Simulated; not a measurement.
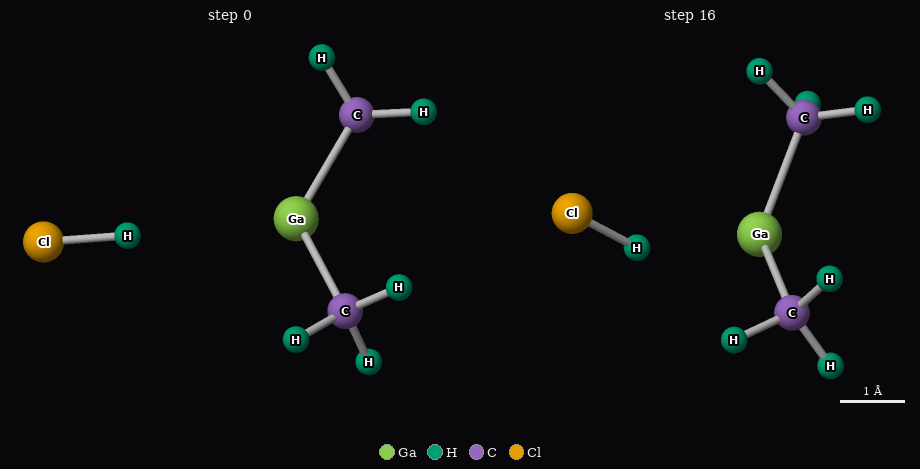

The structure of C$_{2}$H$_{7}$ClGa (multiplicity 2) before (left) and after (right) a relaxation, at one scale.

The picture is a ball-and-stick view, seen at a tilt.

The run was meant to prepare an end point of a later path (reaction) calculation, from a guessed geometry; whether the relaxed structure still is that end point isn't judged here.

Theory: UKS PBE/def2-SVP.

Input file:
```yaml
crystal:
  periodic: [false, false, false]
  atoms:
    - { symbol: Ga, position_ang: [0.000142, -0.007826, -0.22344] }
    - { symbol: H, position_ang: [-0.012856, -0.056359, 2.539415] }
    - { symbol: C, position_ang: [1.795619, 0.021388, -1.114524] }
    - { symbol: H, position_ang: [2.130163, -1.03198, -1.233148] }
    - { symbol: H, position_ang: [1.744507, 0.496014, -2.117111] }
    - { symbol: H, position_ang: [2.545507, 0.541339, -0.487119] }
    - { symbol: C, position_ang: [-1.788025, 0.002076, -1.130451] }
    - { symbol: H, position_ang: [-2.345653, -0.911707, -0.838626] }
    - { symbol: H, position_ang: [-2.375025, 0.869833, -0.76528] }
    - { symbol: H, position_ang: [-1.700964, 0.049723, -2.236204] }
    - { symbol: Cl, position_ang: [0.006684, 0.027399, 3.884988] }
magnetization:
  spin_polarized: true
  initial_magnetization: 1
basis:
  gaussian: { orbitals: def2-SVP }
hamiltonian:
  xc: pbe
relax:
  f_tol: 0.03
  max_steps: 50
```

Launched with:
```bash
dft run input.yaml --threads 4 --pin off --max-ram 5120MiB --backend cpu --events-out ev --progress --plain --runs-dir out
```

Q: Describe what moved and what it gained.

A: The energy falls by 12.5 kJ/mol in 16 geometry steps. Largest force component: 0.66 eV/Å at the start, 0.0098 eV/Å at the end. Cl11 moves most after the best rigid fit: 1.45 Å. By element the largest moves are Cl 1.45 Å, H 0.83 Å, Ga 0.49 Å, C 0.23 Å. Some distances before and after: Ga1–Cl11 4.109 → 2.980 Å, Ga1–H2 2.763 → 2.006 Å, H2–Cl11 1.348 → 1.413 Å, Ga1–C7 2.005 → 1.996 Å. Among the angles between lasting bonds that change: Ga1–C7–H8 109.0° → 111.6°. Among other motions, groups turn about Ga1–C7 by about 25°.

Limits of the set-up: the start holds two separate molecules, 2.8 Å apart at their closest, whose relative position is a soft coordinate and is computed without a dispersion correction.

Cost: the PBE/def2-SVP relaxation behind this (11 atoms in its input) needed 32 s (wall time) on 4 threads of Arm Neoverse V1, with a peak memory of 0.2 GiB. The host was shared with other jobs. The program was a development build.
